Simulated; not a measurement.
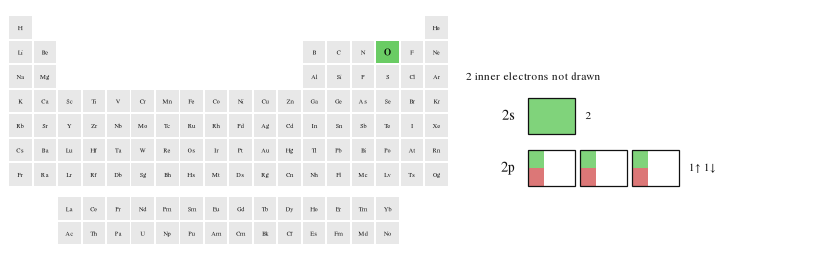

**Figure 1.** Left, the place of oxygen in the periodic table; right, the outer shells as the input fills them: a box for each of the 2l + 1 orbitals, shaded by the share of the shell that is filled, up spin in the upper half and down spin in the lower, with the electron count at the right.

Atomic calculation, with input and output: O²⁺

The O²⁺ ion in the configuration [He] 2s2 2p2 (both spins equally filled). Computed at this level: non-relativistic Kohn-Sham, TPSS, spin-polarised, spherical densities, point nucleus (the in-house radial solver).

## The input
```
Z 8
configuration [He] 2s2 2p1 2p1
relativity non-relativistic
functional tpss,tpss
spin polarised
nucleus point
```

Energies in input and log are in hartree, lengths in bohr.

Hardware: 1 thread of Arm Neoverse N1, 77 GiB of memory available, shared host.

The run was one of a batch that the task file lists, launched with:
```bash
python <driver script> task.json out
```

## Output
```
1s      1   1.0000         -20.61737092
2s      1   1.0000          -2.16370621
2p      1   1.0000          -1.58851026
1s      2   1.0000         -20.61737092
2s      2   1.0000          -2.16370621
2p      2   1.0000          -1.58851026
Etot -73.17997601463233
Ekin 73.0251217283143
Encl -165.59011769131766
Eh 26.74207731654671
Exc -7.3570573681756875
err 4.2243724782076236e-07
it 17
```

## Orbitals

| orbital | occupation | energy (eV) | ⟨r⟩ (bohr) | outer maximum (bohr) |
| --- | --- | --- | --- | --- |
| 1s up | 1 | −561.027 | 0.1990 | 0.129 |
| 1s down | 1 | −561.027 | 0.1990 | 0.129 |
| 2s down | 1 | −58.877 | 1.027 | 0.829 |
| 2s up | 1 | −58.877 | 1.027 | 0.829 |
| 2p up | 1 | −43.226 | 1.004 | 0.741 |
| 2p down | 1 | −43.226 | 1.004 | 0.741 |

## Slater integrals of the outer shells (hartree)

| integral | value |
| --- | --- |
| F0(2p,2p) | 0.9131 |
| F2(2p,2p) | 0.4219 |
| F0(2p,2s) | 0.8935 |
| G1(2p,2s) | 0.5448 |
| F0(2p,1s) | 1.2844 |
| G1(2p,1s) | 0.1539 |
| F0(2s,2s) | 0.8827 |
| F0(2s,1s) | 1.2426 |
| G0(2s,1s) | 0.0969 |
| F0(1s,1s) | 4.7342 |

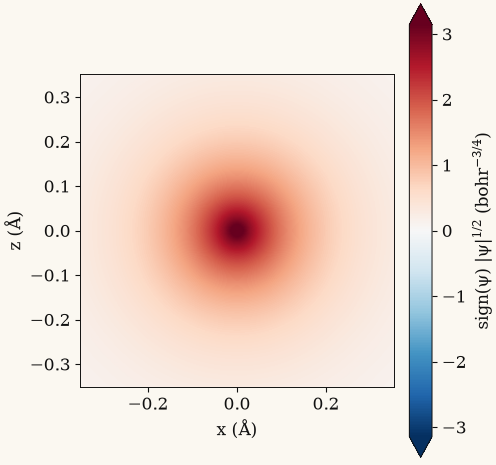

**Figure 2.** One occupied orbital is shown. In the xz plane through the nucleus, the colour gives the signed square root of ψ. (1 bohr = 0.529 Å.) The radial function comes from the spherical calculation and is multiplied by a real spherical harmonic; the overall sign is chosen so that the largest lobe of P(r) is positive. It is 1s. It has no angular node and no radial node. The maximum of P² lies at 0.129 bohr, ⟨r⟩ = 0.199 bohr, 90 % of the charge lies within 0.356 bohr, and the eigenvalue is −561.0 eV, with 2 electrons in the shell.

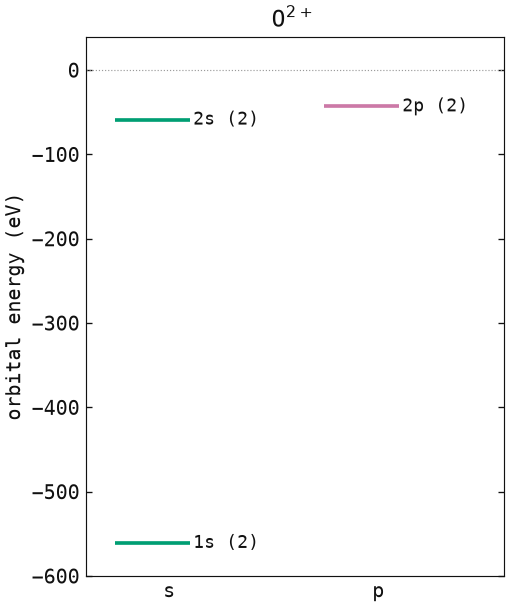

**Figure 3.** The outer levels are drawn by angular momentum (occupations in brackets). The highest occupied level is 2p at −43.2 eV. From the top down the occupied levels run 2p (−43.2 eV), 2s (−58.9 eV), 1s (−561.0 eV).

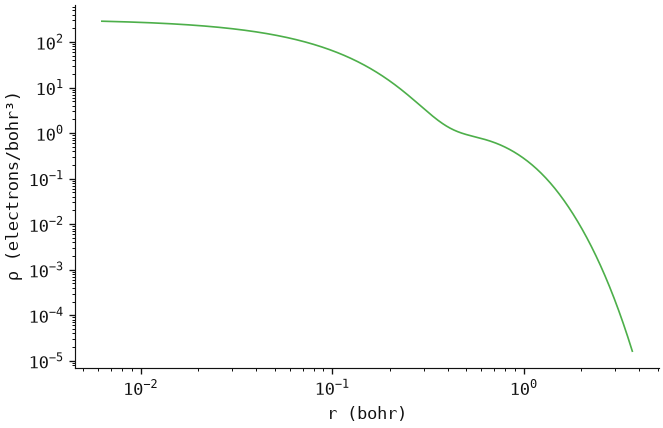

**Figure 4.** The electron density ρ(r) on a logarithmic scale. The density falls from 290 electrons/bohr³ at the inner end (r = 0.0063 bohr) to 0.001 at r = 2.57 bohr, a common measure of the size of an atom or ion. At the nucleus d ln ρ/dr is −16 per bohr, near the cusp value −2Z = −16. The steps in the slope mark the shells; the radial density has its minima at 0.43 bohr.

## Summary

- outcome: converged
- total energy: −73.179976 hartree
- kinetic energy: 73.025122 hartree
- electron–nucleus energy: −165.590118 hartree
- Hartree energy: 26.742077 hartree
- exchange–correlation energy: −7.357057 hartree
- radius at density 0.001 e/bohr³: 2.57 bohr
- SCF iterations: 17

Time and hardware: the run behind this took 0.18 s (wall time) on one thread of Arm Neoverse N1. The machine was shared with other jobs, which can slow a run.
